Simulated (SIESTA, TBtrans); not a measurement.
# Transport through 8 layers of Ni in Cu(100), on the host's in-plane sites (relaxed at zero bias, lead layers held), part 2 of 3

Which level of theory is enough for the transmission of 8 layers of Ni in Cu(100), on the host's in-plane sites (relaxed at zero bias, lead layers held)? The current runs along the third cell vector; the first and last atoms are layers of the leads.

SIESTA 5.4.2 and TBtrans 5.4.2; PBE, numerical atomic orbitals (DZP), PseudoDojo norm-conserving files converted to PSML; other levels are named step by step (the session's first sound run).

So far. Step 2 (Relaxation with the leads held): The path lists 3 of the run's 4 geometries; the energy of the last one is missing from the table. From the first geometry to the last the energy changes by -0.00894 eV. Step 3 (Bulk run of the lead): SIESTA lists orbital radii in bohr. The longest on the lead's atoms, 6.29 bohr, is 3.33 Å, so two such orbitals overlap up to 6.66 Å; the nearest atoms of layers two apart are 9.28 Å apart.

In doubt: a PseudoDojo file used here is known to give poor structures and forces, which bears on pressures, cells, forces and phonons.

## Step 4: Self-consistent junction, 0 V, case PBE, DZP, periodic

This step: PBE, numerical atomic orbitals (DZP), PseudoDojo norm-conserving files converted to PSML; periodic run of the junction (SIESTA 5.4.2).

System of this step: 8 layers of Ni in Cu(100), on the host's in-plane sites as built, then relaxed. The cell holds 20 atoms: 12 Cu and 8 Ni. Its edges and angles: a = 2.574 Å, b = 2.574 Å, c = 35.007 Å, α = 90.0°, β = 90.0°, γ = 90.0°. Regions: left electrode layer, 4 atoms (4 Cu); scattering region, 12 atoms (4 Cu and 8 Ni); right electrode layer, 4 atoms (4 Cu). The structure's axis is c.

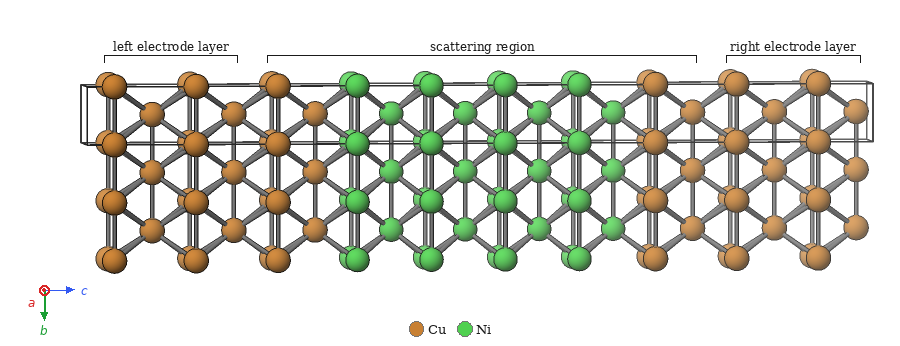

The cell of this step (copper orange, nickel green). 1×3×1 cells are drawn. Some periodic images of atoms are drawn too.

The junction runs as a periodic cell, and its Hamiltonian is saved for the transmission.

DEV.fdf reads:

```
SystemLabel DEV
NumberOfAtoms 20
NumberOfSpecies 2
%block ChemicalSpeciesLabel
  1 29 Cu
  2 28 Ni
%endblock ChemicalSpeciesLabel
LatticeConstant 1.0 Ang
%block LatticeVectors
  2.573869 0.000000 0.000000
  0.000000 2.573869 0.000000
  0.000000 0.000000 35.006951
%endblock LatticeVectors
AtomicCoordinatesFormat Ang
%block AtomicCoordinatesAndAtomicSpecies
  0.000000 0.000000 0.910000 1
  1.286934 1.286934 2.730000 1
  0.000000 0.000000 4.550000 1
  1.286934 1.286934 6.370000 1
  -0.000000 -0.000000 8.197873 1
  1.286934 1.286934 9.988554 1
  -0.000000 -0.000000 11.737599 2
  1.286934 1.286934 13.381010 2
  -0.000000 -0.000000 15.033252 2
  1.286934 1.286934 16.676700 2
  -0.000000 -0.000000 18.330359 2
  1.286934 1.286934 19.973723 2
  -0.000000 -0.000000 21.625916 2
  1.286934 1.286934 23.269302 2
  -0.000000 -0.000000 25.018362 1
  1.286934 1.286934 26.809060 1
  0.000000 0.000000 28.636951 1
  1.286934 1.286934 30.456951 1
  0.000000 0.000000 32.276951 1
  1.286934 1.286934 34.096951 1
%endblock AtomicCoordinatesAndAtomicSpecies
%block DM.InitSpin
  7 0.70
  8 0.70
  9 0.70
  10 0.70
  11 0.70
  12 0.70
  13 0.70
  14 0.70
%endblock DM.InitSpin
XC.Functional GGA
XC.Authors PBE
PAO.BasisSize DZP
PAO.EnergyShift 0.01 Ry
PAO.SplitNorm 0.15
Mesh.Cutoff 300 Ry
ElectronicTemperature 300 K
Spin polarized
MaxSCFIterations 200
SCF.MustConverge true
SCF.DM.Tolerance 0.0001
SCF.H.Tolerance 0.001 eV
SCF.Mixer.Method Pulay
SCF.Mixer.Weight 0.05
SCF.Mixer.History 10
WriteMullikenPop 1
%block kgrid.MonkhorstPack
  10 0 0 0.0
  0 10 0 0.0
  0 0 2 0.0
%endblock kgrid.MonkhorstPack
%block TS.Elecs
  Left
  Right
%endblock TS.Elecs
%block TS.Elec.Left
  HS ELEC.TSHS
  DM-init bulk
  chemical-potential Left
  semi-inf-direction -A3
  electrode-position 1
  bulk true
  Eta 0.0001 eV
  Out-of-core false
  tbt.Out-of-core false
%endblock TS.Elec.Left
%block TS.Elec.Right
  HS ELEC.TSHS
  DM-init bulk
  chemical-potential Right
  semi-inf-direction +A3
  electrode-position end -1
  bulk true
  Eta 0.0001 eV
  Out-of-core false
  tbt.Out-of-core false
%endblock TS.Elec.Right
%block TS.ChemPots
  Left
  Right
%endblock TS.ChemPots
%block TS.ChemPot.Left
  mu V/2
  contour.eq
    begin
      C-Left
      T-Left
    end
%endblock TS.ChemPot.Left
%block TS.Contour.C-Left
  part circle
  from -130.0 eV + V/2 to -10 kT + V/2
  points 40
  method g-legendre
%endblock TS.Contour.C-Left
%block TS.Contour.T-Left
  part tail
  from prev to inf
  points 10
  method g-fermi
%endblock TS.Contour.T-Left
%block TS.ChemPot.Right
  mu -V/2
  contour.eq
    begin
      C-Right
      T-Right
    end
%endblock TS.ChemPot.Right
%block TS.Contour.C-Right
  part circle
  from -130.0 eV - V/2 to -10 kT - V/2
  points 40
  method g-legendre
%endblock TS.Contour.C-Right
%block TS.Contour.T-Right
  part tail
  from prev to inf
  points 10
  method g-fermi
%endblock TS.Contour.T-Right
TS.Elecs.Neglect.Principal true
TS.Contours.Eq.Pole 2.5 eV
%block TS.Contours.nEq
  neq
%endblock TS.Contours.nEq
%block TS.Contour.nEq.neq
  part line
  from -|V|/2 - 5 kT to |V|/2 + 5 kT
  delta 0.02 eV
  method mid-rule
%endblock TS.Contour.nEq.neq
Diag.ParallelOverK true
SaveElectrostaticPotential true
DM.UseSaveDM true
SolutionMethod diagon
TS.HS.Save true
```

Launch:

```bash
$ OMP_NUM_THREADS=1 mpirun -n 4 siesta DEV.fdf > periodic.scf0.out
```

What it wrote:

```text
[set-up: chosen lines alone; mixer, timer, moment and ruler lines and repeats of a warning are left out throughout]
                           *  WELCOME TO SIESTA  *
reinit: Reading from file DEV.fdf
reinit: System Label: DEV
Semicore shell(s) with  8 electrons included in the valence for Cu
Semicore shell(s) with  8 electrons included in the valence for Ni
# WARNING: This information might be incomplete!
siesta: System type = bulk
initatomlists: Number of atoms, orbitals, and projectors:     20   380   360
redata: Spin configuration                          = collinear
redata: Mesh Cutoff                                 =   300.0000 Ry
redata: Max. number of SCF Iter                     =      200
Total number of electrons:   372.000000
siesta: k-grid: Number of k-points = 116
Attempting to read DM from file... Failed...
InitMesh: MESH = 30 x 30 x 384 = 345600
InitMesh: Mesh cutoff (required, used) =   300.000   332.549 Ry
[...]
iscf     Eharris(eV)        E_KS(eV)     FreeEng(eV)     dDmax    Ef(eV) dHmax(eV)
   scf:    1   -68073.497288   -88322.928748   -88323.029549  1.034007  3.088099987.864634
   scf:    2  1426757.664826   367322.088990   367322.071746 74.505454  5.917484**********
   scf:    3  -206600.946966   -72227.640096   -72227.666061 74.548020  4.427302**********
   scf:    4  -103666.846361   -94176.145423   -94176.187788  1.183791  2.166474598.107000
   scf:    5   -99307.072069   -97687.065096   -97687.126108  0.647202  1.045000290.620131
   scf:    6   -90068.397934   -96287.326408   -96287.411778  0.354825  0.236258464.143792
   scf:    7   -96047.977377   -96257.695389   -96257.774945  0.068419  0.180321463.808178
   scf:    8   -96971.357471   -98204.787511   -98204.833819  0.330426 -0.093047156.508463
   scf:    9   -96238.226247   -97477.249612   -97477.295615  0.287729 -0.159755331.517823
   scf:   10   -97319.237497   -98260.392806   -98260.428061  0.330518 -1.287928141.741109
   scf:   11   -97452.275331   -97921.526168   -97921.561139  0.107760 -1.844989242.606980
   scf:   12   -98200.809454   -98395.088950   -98395.127635  0.200757 -1.745439 49.029033
   scf:   13   -98351.767030   -98402.160848   -98402.208888  0.078644 -1.916709 38.358328
   scf:   14   -98413.295263   -98409.463309   -98409.510021  0.028682 -1.913621 24.233512
   scf:   15   -98414.405347   -98415.781490   -98415.822101  0.020406 -1.929002  5.055355
   scf:   16   -98415.993652   -98415.910225   -98415.950953  0.004130 -1.944929  2.822185
   scf:   17   -98415.942218   -98415.965699   -98416.007021  0.002972 -1.967916  0.939253
   scf:   18   -98415.982965   -98415.976307   -98416.017383  0.002325 -1.968422  0.501343
   scf:   19   -98415.992492   -98415.986286   -98416.027096  0.004956 -1.972860  0.587020
   scf:   20   -98415.983040   -98415.985726   -98416.026348  0.002653 -1.975997  0.987317
   scf:   21   -98415.994017   -98415.990390   -98416.030946  0.002893 -1.984298  0.856632
   scf:   22   -98415.991367   -98415.991438   -98416.031912  0.002055 -1.989077  0.990125
   scf:   23   -98416.008367   -98416.000317   -98416.040500  0.009671 -2.009449  0.793444
   scf:   24   -98416.007151   -98416.004612   -98416.044771  0.002113 -2.012783  0.437947
   scf:   25   -98416.008127   -98416.006604   -98416.046694  0.002675 -2.018770  0.231748
   scf:   26   -98416.008438   -98416.007577   -98416.047588  0.001833 -2.021838  0.133088
   scf:   27   -98416.008418   -98416.008010   -98416.047963  0.000983 -2.024157  0.136033
   scf:   28   -98416.008743   -98416.008386   -98416.048296  0.000882 -2.026048  0.115715
   scf:   29   -98416.008535   -98416.008469   -98416.048375  0.000681 -2.025555  0.119989
   scf:   30   -98416.008950   -98416.008738   -98416.048595  0.001338 -2.027770  0.067701
   scf:   31   -98416.008758   -98416.008762   -98416.048629  0.000426 -2.026527  0.078947
   scf:   32   -98416.009237   -98416.008994   -98416.048824  0.001036 -2.025840  0.053516
   scf:   33   -98416.009137   -98416.009065   -98416.048881  0.000448 -2.025340  0.045630
   scf:   34   -98416.009216   -98416.009144   -98416.048942  0.000942 -2.023762  0.034971
   scf:   35   -98416.009279   -98416.009209   -98416.048992  0.000588 -2.023497  0.034284
   scf:   36   -98416.009357   -98416.009272   -98416.049021  0.001225 -2.022788  0.016152
   scf:   37   -98416.009269   -98416.009270   -98416.049034  0.000646 -2.023798  0.006053
   scf:   38   -98416.009285   -98416.009277   -98416.049036  0.000195 -2.023752  0.003654
   scf:   39   -98416.009271   -98416.009274   -98416.049036  0.000108 -2.023859  0.003871
   scf:   40   -98416.009285   -98416.009279   -98416.049037  0.000191 -2.023686  0.002533
   scf:   41   -98416.009271   -98416.009275   -98416.049037  0.000066 -2.023441  0.002805
   scf:   42   -98416.009266   -98416.009270   -98416.049038  0.000110 -2.023445  0.003982
   scf:   43   -98416.009271   -98416.009271   -98416.049038  0.000036 -2.023375  0.003920
   scf:   44   -98416.009269   -98416.009270   -98416.049038  0.000015 -2.023378  0.003550
   scf:   45   -98416.009275   -98416.009272   -98416.049038  0.000117 -2.023232  0.002188
   scf:   46   -98416.009266   -98416.009269   -98416.049038  0.000078 -2.023222  0.002080
   scf:   47   -98416.009267   -98416.009268   -98416.049038  0.000020 -2.023215  0.001815
   scf:   48   -98416.009269   -98416.009269   -98416.049038  0.000027 -2.023205  0.001074
   scf:   49   -98416.009267   -98416.009268   -98416.049038  0.000020 -2.023209  0.000686
SCF Convergence by DM+H criterion
max |DM_out - DM_in|         :     0.0000202690
max |H_out - H_in|      (eV) :     0.0006860104
SCF cycle converged after 49 iterations
[...]
siesta: E_KS(eV) =           -98416.0093
[...]
Max    0.092179    constrained
[...]
siesta: Final energy (eV):
siesta:  Band Struct. =  -13772.777452
siesta:       Kinetic =   45634.578384
siesta:       Hartree =   29387.366794
siesta:         Edftu =       0.000000
siesta:       Eso     =       0.000000
siesta:    Ext. field =       0.000000
siesta:         Exch. =  -11654.284723
siesta:         Corr. =    -624.039544
siesta:     Bulk bias =       0.000000
siesta:   Exch.-corr. =  -12278.324267
siesta:  Ion-electron = -105475.690358
siesta:       Ion-ion =  -55683.939820
siesta:       Ekinion =       0.000000
siesta: D3 dispersion =       0.000000
siesta:         Total =  -98416.009268
siesta:         Fermi =      -2.023209
siesta: Atomic forces (eV/Ang):
siesta:      1   -0.000001   -0.000001    0.019271
siesta:      2    0.000001    0.000001   -0.007746
siesta:      3   -0.000001   -0.000001    0.002180
siesta:      4    0.000002    0.000002    0.037324
siesta:      5   -0.000001   -0.000001   -0.060556
siesta:      6    0.000002    0.000002   -0.092179
siesta:      7   -0.000001   -0.000001    0.071221
siesta:      8    0.000002    0.000002   -0.082504
siesta:      9   -0.000002   -0.000002   -0.058009
siesta:     10    0.000002    0.000002    0.026489
siesta:     11   -0.000002   -0.000002   -0.026807
siesta:     12    0.000003    0.000003    0.058275
siesta:     13   -0.000002   -0.000002    0.082538
siesta:     14    0.000003    0.000003   -0.071109
siesta:     15   -0.000001   -0.000001    0.092151
siesta:     16    0.000002    0.000002    0.060537
siesta:     17   -0.000001   -0.000001   -0.037358
siesta:     18    0.000002    0.000002   -0.002191
siesta:     19   -0.000001   -0.000001    0.007743
siesta:     20    0.000006    0.000006   -0.019270
siesta: ----------------------------------------
siesta:    Tot    0.000011    0.000011    0.000001
[...]
WARNING: BASIS_ENTHALPY and BASIS_HARRIS_ENTHALPY files are deprecated. They will be removed in future releases.
[...]
Mulliken Atomic Populations:
Atom #   charge [q] valence [e]      Sz [e]  Species
     1     0.000080   18.999920   -0.001000  Cu
     2    -0.000292   19.000292   -0.000950  Cu
     3     0.000233   18.999767   -0.001263  Cu
     4     0.001170   18.998830   -0.003339  Cu
     5     0.013039   18.986961   -0.004717  Cu
     6    -0.156888   19.156888   -0.025875  Cu
     7     0.155891   17.844109    0.495571  Ni
     8    -0.015362   18.015362    0.655014  Ni
     9     0.002760   17.997240    0.673142  Ni
    10    -0.000626   18.000626    0.649184  Ni
    11    -0.000632   18.000632    0.649174  Ni
    12     0.002758   17.997242    0.673113  Ni
    13    -0.015365   18.015365    0.654986  Ni
    14     0.155887   17.844113    0.495552  Ni
    15    -0.156885   19.156885   -0.025873  Cu
    16     0.013043   18.986957   -0.004716  Cu
    17     0.001168   18.998832   -0.003338  Cu
    18     0.000232   18.999768   -0.001263  Cu
    19    -0.000291   19.000291   -0.000950  Cu
    20     0.000079   18.999921   -0.001000  Cu
-------------------------------------------
 Total     0.000000                4.871450
[...]
Job completed
Job completed
```

Run time: 11 min. Hardware: 4 MPI ranks of Arm Neoverse V1, shared host; peak memory 1 GiB.

Numbers from this step:

| Property | Result |
| --- | --- |
| free energy | -98416.0490 eV |
| Fermi energy | -2.023 eV |
| orbitals | 380 |

Mulliken moment by atom:

```
atom  Mulliken moment (μB)
 Cu1                -0.001
 Cu2                -0.001
 Cu3                -0.002
 Cu4                -0.003
 Cu5                -0.005
 Cu6                -0.025
 Ni7                 0.496
 Ni8                 0.655
 Ni9                 0.673
Ni10                 0.649
Ni11                 0.649
Ni12                 0.673
Ni13                 0.655
Ni14                 0.496
Cu15                -0.025
Cu16                -0.005
Cu17                -0.003
Cu18                -0.002
Cu19                -0.001
Cu20                -0.001
```

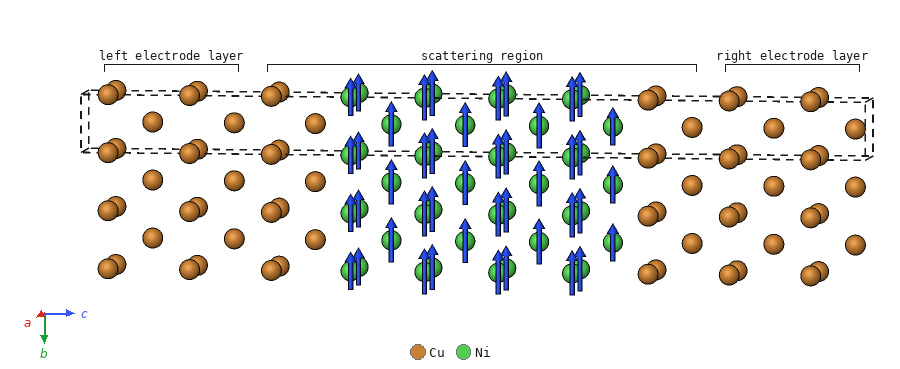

Mulliken moment as arrows, the longest 0.673 μB. Up and down stand for the sign. Arrows give size and sign along the axis of quantisation, drawn up and down the page. 1×3×1 cells are drawn. Some periodic images of atoms are drawn too.

This run is periodic; the leads' self-energies come in only at the next step.

(Part 2 of 3 ends here.)

[Logs are printed without paths, hosts, clocks, repeated set-up lines and the standing remarks that a program may print on its own settings, such as how far it seeks lower states.]

[Hosts, paths, dates, database ids (printed as entryN), source tags and the programs' standing remarks are cut or masked in the printed files.]

[The hand estimate by Mott's formula is printed only where it lies within 25 % of the full integral.]
